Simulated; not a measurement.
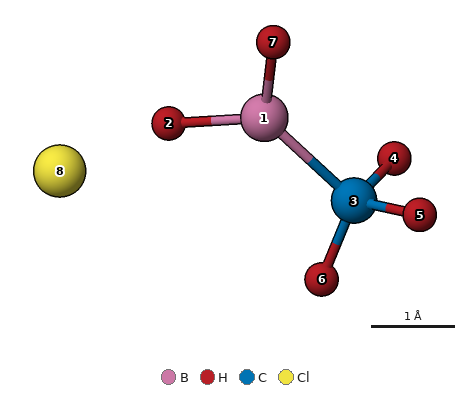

Fig. 1: The structure as given in the input (ball-and-stick view, seen at a tilt; atoms are numbered from 1 in the order of the input). Bond lengths as drawn: B–C 1.54 Å, B–H 1.21 to 1.28 Å and C–H 1.10 to 1.11 Å.

**CH$_{5}$BCl: molecular dynamics (part 1 of 3)**

The run: molecular dynamics of CH$_{5}$BCl, multiplicity 2. Method and program: UKS B3LYP-D4/def2-SVP.

It belongs to a series of runs on one base structure; here: dynamics from the highest image of the converged band. Figures and captions count atoms from 1; the log counts them from 0 in places.

**What the program printed**
```
Engine: dft, aarch64-unknown-linux-gnu
Functional definition: B3LYP
  parameter a0 = 0.2
  parameter ax = 0.72
  parameter ac = 0.81
  exchange = (1 - a0 - ax)*slater_x + ax*b88_x + a0*exact_x
  correlation = (1 - ac)*vwn_rpa_c + ac*lyp_c
772 factors; integrals over basis functions are off by at most 5.2e-4 eV
mean field evaluation 1: about -14306.5465 eV, gradient 2.9e1 eV
mean field evaluation 2: about -14304.7454 eV, gradient 3.3e1 eV
mean field evaluation 4: about -14310.8296 eV, gradient 1.2e0 eV
mean field evaluation 8: about -14310.8516 eV, gradient 1.9e-2 eV
mean field evaluation 16: about -14310.8516 eV, gradient 2.6e-5 eV
mean field -14310.85160385 eV, -525.9140961980 hartree, gradient 2.6e-5 eV, S^2 0.753495; 2 other end points of the search recorded, 0 dependent functions left out
the calculation of the forces begins
reference -14310.85183336 eV, -525.9141046324 hartree; 17, 16 occupied and 54, 55 virtual orbitals, 772 factors
md step     0: t =     0.00 fs  T =   300.0 K  F+E_penalty+E_count = -14311.00633329 eV  E_kin = 0.232668 eV  conserved = -14310.77366529 eV  (38 SCF iters)
these checks for a lower state are left out or cut short: starts, cluster_reference, orbital_swaps, neighbouring_geometries, increment
772 factors; integrals over basis functions are off by at most 5.0e-4 eV
mean field -14310.84818457 eV, -525.9139705416 hartree, gradient 1.3e-5 eV, S^2 0.753439; 0 other end points of the search recorded, 0 dependent functions left out
the calculation of the forces begins
reference -14310.84841384 eV, -525.9139789672 hartree; 17, 16 occupied and 54, 55 virtual orbitals, 772 factors
md step     1: t =     0.50 fs  T =   295.8 K  F+E_penalty+E_count = -14311.00304695 eV  E_kin = 0.229408 eV  conserved = -14310.77363912 eV  (30 SCF iters, 3 dispersion substeps)
[... from here on the SCF iterations and repeated set-up lines of each step are left out, up to the last step ...]
md step     2: t =     1.00 fs  T =   283.7 K  F+E_penalty+E_count = -14310.99357993 eV  E_kin = 0.220024 eV  conserved = -14310.77355630 eV  (30 SCF iters, 3 dispersion substeps)
md step     3: t =     1.50 fs  T =   265.4 K  F+E_penalty+E_count = -14310.97924705 eV  E_kin = 0.205813 eV  conserved = -14310.77343423 eV  (29 SCF iters, 3 dispersion substeps)
md step     4: t =     2.00 fs  T =   243.3 K  F+E_penalty+E_count = -14310.96197497 eV  E_kin = 0.188675 eV  conserved = -14310.77329977 eV  (30 SCF iters, 3 dispersion substeps)
md step     5: t =     2.50 fs  T =   220.1 K  F+E_penalty+E_count = -14310.94388385 eV  E_kin = 0.170703 eV  conserved = -14310.77318091 eV  (30 SCF iters, 3 dispersion substeps)
md step     6: t =     3.00 fs  T =   198.2 K  F+E_penalty+E_count = -14310.92685239 eV  E_kin = 0.153754 eV  conserved = -14310.77309793 eV  (28 SCF iters, 3 dispersion substeps)
md step     7: t =     3.50 fs  T =   179.4 K  F+E_penalty+E_count = -14310.91220032 eV  E_kin = 0.139142 eV  conserved = -14310.77305827 eV  (29 SCF iters, 3 dispersion substeps)
md step     8: t =     4.00 fs  T =   164.4 K  F+E_penalty+E_count = -14310.90057112 eV  E_kin = 0.127515 eV  conserved = -14310.77305606 eV  (30 SCF iters, 3 dispersion substeps)
md step     9: t =     4.50 fs  T =   153.4 K  F+E_penalty+E_count = -14310.89202071 eV  E_kin = 0.118944 eV  conserved = -14310.77307657 eV  (30 SCF iters, 3 dispersion substeps)
md step    10: t =     5.00 fs  T =   145.9 K  F+E_penalty+E_count = -14310.88624547 eV  E_kin = 0.113143 eV  conserved = -14310.77310259 eV  (30 SCF iters, 3 dispersion substeps)
md step    11: t =     5.50 fs  T =   141.5 K  F+E_penalty+E_count = -14310.88284915 eV  E_kin = 0.109729 eV  conserved = -14310.77312053 eV  (29 SCF iters, 3 dispersion substeps)
md step    12: t =     6.00 fs  T =   139.8 K  F+E_penalty+E_count = -14310.88155419 eV  E_kin = 0.108430 eV  conserved = -14310.77312409 eV  (29 SCF iters, 3 dispersion substeps)
md step    13: t =     6.50 fs  T =   140.8 K  F+E_penalty+E_count = -14310.88229773 eV  E_kin = 0.109182 eV  conserved = -14310.77311565 eV  (30 SCF iters, 3 dispersion substeps)
md step    14: t =     7.00 fs  T =   144.5 K  F+E_penalty+E_count = -14310.88519375 eV  E_kin = 0.112089 eV  conserved = -14310.77310444 eV  (30 SCF iters, 3 dispersion substeps)
md step    15: t =     7.50 fs  T =   151.2 K  F+E_penalty+E_count = -14310.89038682 eV  E_kin = 0.117284 eV  conserved = -14310.77310328 eV  (29 SCF iters, 3 dispersion substeps)
md step    16: t =     8.00 fs  T =   160.8 K  F+E_penalty+E_count = -14310.89785214 eV  E_kin = 0.124728 eV  conserved = -14310.77312391 eV  (28 SCF iters, 3 dispersion substeps)
md step    17: t =     8.50 fs  T =   172.8 K  F+E_penalty+E_count = -14310.90721631 eV  E_kin = 0.134044 eV  conserved = -14310.77317226 eV  (28 SCF iters, 3 dispersion substeps)
md step    18: t =     9.00 fs  T =   186.2 K  F+E_penalty+E_count = -14310.91767033 eV  E_kin = 0.144425 eV  conserved = -14310.77324545 eV  (28 SCF iters, 3 dispersion substeps)
md step    19: t =     9.50 fs  T =   199.5 K  F+E_penalty+E_count = -14310.92801994 eV  E_kin = 0.154688 eV  conserved = -14310.77333167 eV  (28 SCF iters, 3 dispersion substeps)
md step    20: t =    10.00 fs  T =   210.8 K  F+E_penalty+E_count = -14310.93687396 eV  E_kin = 0.163461 eV  conserved = -14310.77341324 eV  (29 SCF iters, 3 dispersion substeps)
md step    21: t =    10.50 fs  T =   218.5 K  F+E_penalty+E_count = -14310.94292208 eV  E_kin = 0.169450 eV  conserved = -14310.77347191 eV  (28 SCF iters, 3 dispersion substeps)
md step    22: t =    11.00 fs  T =   221.4 K  F+E_penalty+E_count = -14310.94522036 eV  E_kin = 0.171726 eV  conserved = -14310.77349475 eV  (29 SCF iters, 3 dispersion substeps)
md step    23: t =    11.50 fs  T =   219.1 K  F+E_penalty+E_count = -14310.94339634 eV  E_kin = 0.169919 eV  conserved = -14310.77347713 eV  (28 SCF iters, 3 dispersion substeps)
md step    24: t =    12.00 fs  T =   211.8 K  F+E_penalty+E_count = -14310.93771546 eV  E_kin = 0.164290 eV  conserved = -14310.77342505 eV  (28 SCF iters, 3 dispersion substeps)
md step    25: t =    12.50 fs  T =   200.7 K  F+E_penalty+E_count = -14310.92898801 eV  E_kin = 0.155636 eV  conserved = -14310.77335243 eV  (29 SCF iters, 3 dispersion substeps)
md step    26: t =    13.00 fs  T =   187.1 K  F+E_penalty+E_count = -14310.91835177 eV  E_kin = 0.145075 eV  conserved = -14310.77327661 eV  (27 SCF iters, 3 dispersion substeps)
md step    27: t =    13.50 fs  T =   172.5 K  F+E_penalty+E_count = -14310.90699976 eV  E_kin = 0.133787 eV  conserved = -14310.77321307 eV  (27 SCF iters, 3 dispersion substeps)
md step    28: t =    14.00 fs  T =   158.3 K  F+E_penalty+E_count = -14310.89593726 eV  E_kin = 0.122766 eV  conserved = -14310.77317090 eV  (27 SCF iters, 3 dispersion substeps)
md step    29: t =    14.50 fs  T =   145.3 K  F+E_penalty+E_count = -14310.88583792 eV  E_kin = 0.112687 eV  conserved = -14310.77315074 eV  (26 SCF iters, 3 dispersion substeps)
md step    30: t =    15.00 fs  T =   134.0 K  F+E_penalty+E_count = -14310.87703220 eV  E_kin = 0.103887 eV  conserved = -14310.77314560 eV  (27 SCF iters, 3 dispersion substeps)
md step    31: t =    15.50 fs  T =   124.4 K  F+E_penalty+E_count = -14310.86961505 eV  E_kin = 0.096471 eV  conserved = -14310.77314430 eV  (27 SCF iters, 3 dispersion substeps)
md step    32: t =    16.00 fs  T =   116.7 K  F+E_penalty+E_count = -14310.86362040 eV  E_kin = 0.090484 eV  conserved = -14310.77313597 eV  (27 SCF iters, 3 dispersion substeps)
md step    33: t =    16.50 fs  T =   111.0 K  F+E_penalty+E_count = -14310.85919109 eV  E_kin = 0.086077 eV  conserved = -14310.77311449 eV  (27 SCF iters, 3 dispersion substeps)
md step    34: t =    17.00 fs  T =   107.8 K  F+E_penalty+E_count = -14310.85667593 eV  E_kin = 0.083595 eV  conserved = -14310.77308061 eV  (27 SCF iters, 3 dispersion substeps)
md step    35: t =    17.50 fs  T =   107.8 K  F+E_penalty+E_count = -14310.85661432 eV  E_kin = 0.083571 eV  conserved = -14310.77304301 eV  (28 SCF iters, 3 dispersion substeps)
md step    36: t =    18.00 fs  T =   111.6 K  F+E_penalty+E_count = -14310.85960123 eV  E_kin = 0.086586 eV  conserved = -14310.77301550 eV  (28 SCF iters, 3 dispersion substeps)
md step    37: t =    18.50 fs  T =   120.0 K  F+E_penalty+E_count = -14310.86607096 eV  E_kin = 0.093058 eV  conserved = -14310.77301281 eV  (28 SCF iters, 3 dispersion substeps)
md step    38: t =    19.00 fs  T =   132.8 K  F+E_penalty+E_count = -14310.87606795 eV  E_kin = 0.103023 eV  conserved = -14310.77304526 eV  (28 SCF iters, 3 dispersion substeps)
md step    39: t =    19.50 fs  T =   149.5 K  F+E_penalty+E_count = -14310.88908786 eV  E_kin = 0.115974 eV  conserved = -14310.77311434 eV  (28 SCF iters, 3 dispersion substeps)
md step    40: t =    20.00 fs  T =   168.7 K  F+E_penalty+E_count = -14310.90405667 eV  E_kin = 0.130846 eV  conserved = -14310.77321091 eV  (29 SCF iters, 3 dispersion substeps)
md step    41: t =    20.50 fs  T =   188.5 K  F+E_penalty+E_count = -14310.91947371 eV  E_kin = 0.146156 eV  conserved = -14310.77331760 eV  (30 SCF iters, 3 dispersion substeps)
md step    42: t =    21.00 fs  T =   206.7 K  F+E_penalty+E_count = -14310.93368639 eV  E_kin = 0.160273 eV  conserved = -14310.77341291 eV  (30 SCF iters, 3 dispersion substeps)
md step    43: t =    21.50 fs  T =   221.4 K  F+E_penalty+E_count = -14310.94522310 eV  E_kin = 0.171745 eV  conserved = -14310.77347781 eV  (30 SCF iters, 3 dispersion substeps)
md step    44: t =    22.00 fs  T =   231.6 K  F+E_penalty+E_count = -14310.95308829 eV  E_kin = 0.179587 eV  conserved = -14310.77350080 eV  (29 SCF iters, 3 dispersion substeps)
md step    45: t =    22.50 fs  T =   236.6 K  F+E_penalty+E_count = -14310.95694000 eV  E_kin = 0.183459 eV  conserved = -14310.77348063 eV  (30 SCF iters, 3 dispersion substeps)
md step    46: t =    23.00 fs  T =   236.8 K  F+E_penalty+E_count = -14310.95710715 eV  E_kin = 0.183681 eV  conserved = -14310.77342600 eV  (30 SCF iters, 3 dispersion substeps)
md step    47: t =    23.50 fs  T =   233.5 K  F+E_penalty+E_count = -14310.95445046 eV  E_kin = 0.181097 eV  conserved = -14310.77335340 eV  (29 SCF iters, 3 dispersion substeps)
md step    48: t =    24.00 fs  T =   228.0 K  F+E_penalty+E_count = -14310.95010918 eV  E_kin = 0.176828 eV  conserved = -14310.77328143 eV  (30 SCF iters, 3 dispersion substeps)
md step    49: t =    24.50 fs  T =   221.8 K  F+E_penalty+E_count = -14310.94520852 eV  E_kin = 0.171982 eV  conserved = -14310.77322679 eV  (28 SCF iters, 3 dispersion substeps)
md step    50: t =    25.00 fs  T =   215.8 K  F+E_penalty+E_count = -14310.94060325 eV  E_kin = 0.167404 eV  conserved = -14310.77319943 eV  (30 SCF iters, 3 dispersion substeps)
md step    51: t =    25.50 fs  T =   210.9 K  F+E_penalty+E_count = -14310.93672688 eV  E_kin = 0.163527 eV  conserved = -14310.77319996 eV  (31 SCF iters, 3 dispersion substeps)
md step    52: t =    26.00 fs  T =   206.8 K  F+E_penalty+E_count = -14310.93358555 eV  E_kin = 0.160366 eV  conserved = -14310.77321973 eV  (29 SCF iters, 3 dispersion substeps)
md step    53: t =    26.50 fs  T =   203.3 K  F+E_penalty+E_count = -14310.93089372 eV  E_kin = 0.157650 eV  conserved = -14310.77324396 eV  (30 SCF iters, 3 dispersion substeps)
md step    54: t =    27.00 fs  T =   199.9 K  F+E_penalty+E_count = -14310.92830208 eV  E_kin = 0.155045 eV  conserved = -14310.77325705 eV  (31 SCF iters, 3 dispersion substeps)
md step    55: t =    27.50 fs  T =   196.5 K  F+E_penalty+E_count = -14310.92563385 eV  E_kin = 0.152385 eV  conserved = -14310.77324911 eV  (30 SCF iters, 3 dispersion substeps)
md step    56: t =    28.00 fs  T =   193.2 K  F+E_penalty+E_count = -14310.92303557 eV  E_kin = 0.149816 eV  conserved = -14310.77321956 eV  (30 SCF iters, 3 dispersion substeps)
md step    57: t =    28.50 fs  T =   190.6 K  F+E_penalty+E_count = -14310.92098241 eV  E_kin = 0.147805 eV  conserved = -14310.77317774 eV  (30 SCF iters, 3 dispersion substeps)
md step    58: t =    29.00 fs  T =   189.5 K  F+E_penalty+E_count = -14310.92013305 eV  E_kin = 0.146994 eV  conserved = -14310.77313900 eV  (30 SCF iters, 3 dispersion substeps)
md step    59: t =    29.50 fs  T =   190.8 K  F+E_penalty+E_count = -14310.92109402 eV  E_kin = 0.147976 eV  conserved = -14310.77311819 eV  (30 SCF iters, 3 dispersion substeps)
md step    60: t =    30.00 fs  T =   194.8 K  F+E_penalty+E_count = -14310.92419313 eV  E_kin = 0.151070 eV  conserved = -14310.77312345 eV  (30 SCF iters, 3 dispersion substeps)
md step    61: t =    30.50 fs  T =   201.4 K  F+E_penalty+E_count = -14310.92935638 eV  E_kin = 0.156203 eV  conserved = -14310.77315318 eV  (30 SCF iters, 3 dispersion substeps)
md step    62: t =    31.00 fs  T =   210.1 K  F+E_penalty+E_count = -14310.93613362 eV  E_kin = 0.162936 eV  conserved = -14310.77319749 eV  (30 SCF iters, 3 dispersion substeps)
md step    63: t =    31.50 fs  T =   220.0 K  F+E_penalty+E_count = -14310.94384990 eV  E_kin = 0.170606 eV  conserved = -14310.77324341 eV  (29 SCF iters, 3 dispersion substeps)
md step    64: t =    32.00 fs  T =   230.2 K  F+E_penalty+E_count = -14310.95180588 eV  E_kin = 0.178526 eV  conserved = -14310.77328032 eV  (28 SCF iters, 3 dispersion substeps)
md step    65: t =    32.50 fs  T =   240.0 K  F+E_penalty+E_count = -14310.95944205 eV  E_kin = 0.186138 eV  conserved = -14310.77330382 eV  (28 SCF iters, 3 dispersion substeps)
md step    66: t =    33.00 fs  T =   249.0 K  F+E_penalty+E_count = -14310.96641100 eV  E_kin = 0.193096 eV  conserved = -14310.77331545 eV  (28 SCF iters, 3 dispersion substeps)
md step    67: t =    33.50 fs  T =   256.9 K  F+E_penalty+E_count = -14310.97255698 eV  E_kin = 0.199237 eV  conserved = -14310.77332011 eV  (39 SCF iters, 3 dispersion substeps)
md step    68: t =    34.00 fs  T =   263.7 K  F+E_penalty+E_count = -14310.97784097 eV  E_kin = 0.204518 eV  conserved = -14310.77332280 eV  (31 SCF iters, 3 dispersion substeps)
md step    69: t =    34.50 fs  T =   269.4 K  F+E_penalty+E_count = -14310.98226009 eV  E_kin = 0.208933 eV  conserved = -14310.77332683 eV  (31 SCF iters, 3 dispersion substeps)
md step    70: t =    35.00 fs  T =   273.9 K  F+E_penalty+E_count = -14310.98578810 eV  E_kin = 0.212454 eV  conserved = -14310.77333439 eV  (31 SCF iters, 3 dispersion substeps)
md step    71: t =    35.50 fs  T =   277.2 K  F+E_penalty+E_count = -14310.98833219 eV  E_kin = 0.214984 eV  conserved = -14310.77334797 eV  (31 SCF iters, 3 dispersion substeps)
md step    72: t =    36.00 fs  T =   278.9 K  F+E_penalty+E_count = -14310.98968881 eV  E_kin = 0.216318 eV  conserved = -14310.77337045 eV  (30 SCF iters, 3 dispersion substeps)
md step    73: t =    36.50 fs  T =   278.6 K  F+E_penalty+E_count = -14310.98950011 eV  E_kin = 0.216097 eV  conserved = -14310.77340320 eV  (32 SCF iters, 3 dispersion substeps)
md step    74: t =    37.00 fs  T =   275.7 K  F+E_penalty+E_count = -14310.98724396 eV  E_kin = 0.213802 eV  conserved = -14310.77344217 eV  (31 SCF iters, 3 dispersion substeps)
md step    75: t =    37.50 fs  T =   269.3 K  F+E_penalty+E_count = -14310.98230756 eV  E_kin = 0.208831 eV  conserved = -14310.77347643 eV  (31 SCF iters, 3 dispersion substeps)
md step    76: t =    38.00 fs  T =   258.8 K  F+E_penalty+E_count = -14310.97416708 eV  E_kin = 0.200677 eV  conserved = -14310.77348994 eV  (31 SCF iters, 3 dispersion substeps)
md step    77: t =    38.50 fs  T =   243.9 K  F+E_penalty+E_count = -14310.96264094 eV  E_kin = 0.189174 eV  conserved = -14310.77346693 eV  (33 SCF iters, 3 dispersion substeps)
md step    78: t =    39.00 fs  T =   225.3 K  F+E_penalty+E_count = -14310.94813202 eV  E_kin = 0.174733 eV  conserved = -14310.77339876 eV  (33 SCF iters, 3 dispersion substeps)
md step    79: t =    39.50 fs  T =   204.3 K  F+E_penalty+E_count = -14310.93175527 eV  E_kin = 0.158466 eV  conserved = -14310.77328880 eV  (34 SCF iters, 3 dispersion substeps)
md step    80: t =    40.00 fs  T =   183.3 K  F+E_penalty+E_count = -14310.91527606 eV  E_kin = 0.142122 eV  conserved = -14310.77315356 eV  (34 SCF iters, 3 dispersion substeps)
md step    81: t =    40.50 fs  T =   164.8 K  F+E_penalty+E_count = -14310.90084450 eV  E_kin = 0.127825 eV  conserved = -14310.77301942 eV  (33 SCF iters, 3 dispersion substeps)
md step    82: t =    41.00 fs  T =   151.7 K  F+E_penalty+E_count = -14310.89057936 eV  E_kin = 0.117664 eV  conserved = -14310.77291580 eV  (33 SCF iters, 3 dispersion substeps)
md step    83: t =    41.50 fs  T =   146.0 K  F+E_penalty+E_count = -14310.88610842 eV  E_kin = 0.113241 eV  conserved = -14310.77286704 eV  (33 SCF iters, 3 dispersion substeps)
md step    84: t =    42.00 fs  T =   148.7 K  F+E_penalty+E_count = -14310.88819246 eV  E_kin = 0.115307 eV  conserved = -14310.77288528 eV  (33 SCF iters, 3 dispersion substeps)
md step    85: t =    42.50 fs  T =   159.3 K  F+E_penalty+E_count = -14310.89654080 eV  E_kin = 0.123574 eV  conserved = -14310.77296687 eV  (32 SCF iters, 3 dispersion substeps)
md step    86: t =    43.00 fs  T =   176.4 K  F+E_penalty+E_count = -14310.90987224 eV  E_kin = 0.136779 eV  conserved = -14310.77309358 eV  (33 SCF iters, 3 dispersion substeps)
md step    87: t =    43.50 fs  T =   197.2 K  F+E_penalty+E_count = -14310.92620020 eV  E_kin = 0.152962 eV  conserved = -14310.77323817 eV  (33 SCF iters, 3 dispersion substeps)
md step    88: t =    44.00 fs  T =   219.0 K  F+E_penalty+E_count = -14310.94325524 eV  E_kin = 0.169883 eV  conserved = -14310.77337246 eV  (33 SCF iters, 3 dispersion substeps)
md step    89: t =    44.50 fs  T =   239.1 K  F+E_penalty+E_count = -14310.95892416 eV  E_kin = 0.185450 eV  conserved = -14310.77347431 eV  (33 SCF iters, 3 dispersion substeps)
md step    90: t =    45.00 fs  T =   255.4 K  F+E_penalty+E_count = -14310.97159559 eV  E_kin = 0.198064 eV  conserved = -14310.77353205 eV  (33 SCF iters, 3 dispersion substeps)
md step    91: t =    45.50 fs  T =   266.6 K  F+E_penalty+E_count = -14310.98034315 eV  E_kin = 0.206797 eV  conserved = -14310.77354584 eV  (33 SCF iters, 3 dispersion substeps)
md step    92: t =    46.00 fs  T =   272.6 K  F+E_penalty+E_count = -14310.98492808 eV  E_kin = 0.211403 eV  conserved = -14310.77352520 eV  (55 SCF iters, 3 dispersion substeps)
```

Run time: the B3LYP-D4/def2-SVP dynamics run behind this (8 atoms in its input) took 9.8 min on 2 threads of Arm Neoverse N1, with a peak memory of 0.16 GiB. Command: `dft run input.yaml --threads 2 --pin off --max-ram 3072MiB --backend cpu --events-out ev --progress --plain --runs-dir out`. The host was shared, and the program was a development build.
